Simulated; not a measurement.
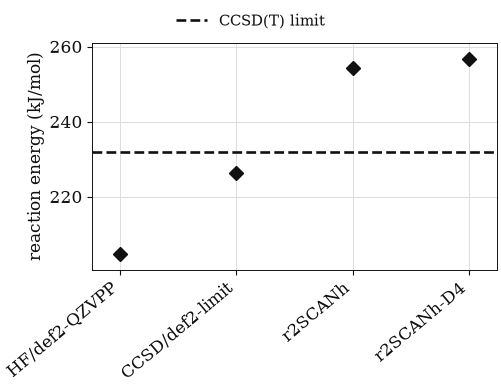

Electronic reaction energy of Si₂H₃BrF₂ (F[Si](F)([SiH3])Br) → SiHBrF₂ (F[SiH](F)Br) + SiH₂ ([SiH2]) [singlet] (SMILES in brackets) at several levels (functionals in def2-TZVPP unless a basis is named), isolated molecules at PBE0-D4 triple-zeta geometries, minima by their frequencies, no zero-point or thermal terms. The line is frozen-core CCSD(T) at the basis limit (MP2 extrapolated from triple and quadruple zeta, plus CCSD(T) less MP2 in a smaller set). No dispersion term is added to r2SCANh. The limit lies 8.0 kJ/mol from CCSD(T)/def2-TZVPP, so the line itself is uncertain by a part of that.

What range do the values span, the line included?

From 204.6 kJ/mol (HF/def2-QZVPP) to 256.8 kJ/mol (r2SCANh-D4).

Give the values.

```tsv
level	kJ/mol	less CCSD(T) limit
HF/def2-QZVPP	204.6	−27.2
CCSD/def2-limit	226.2	−5.5
r2SCANh	254.4	22.6
r2SCANh-D4	256.8	25.0
CCSD(T) limit	231.8	0.0
```

Note: no scalar relativity up to krypton; outer-core shells are correlated without core-valence functions, which makes the correlated values less sure.
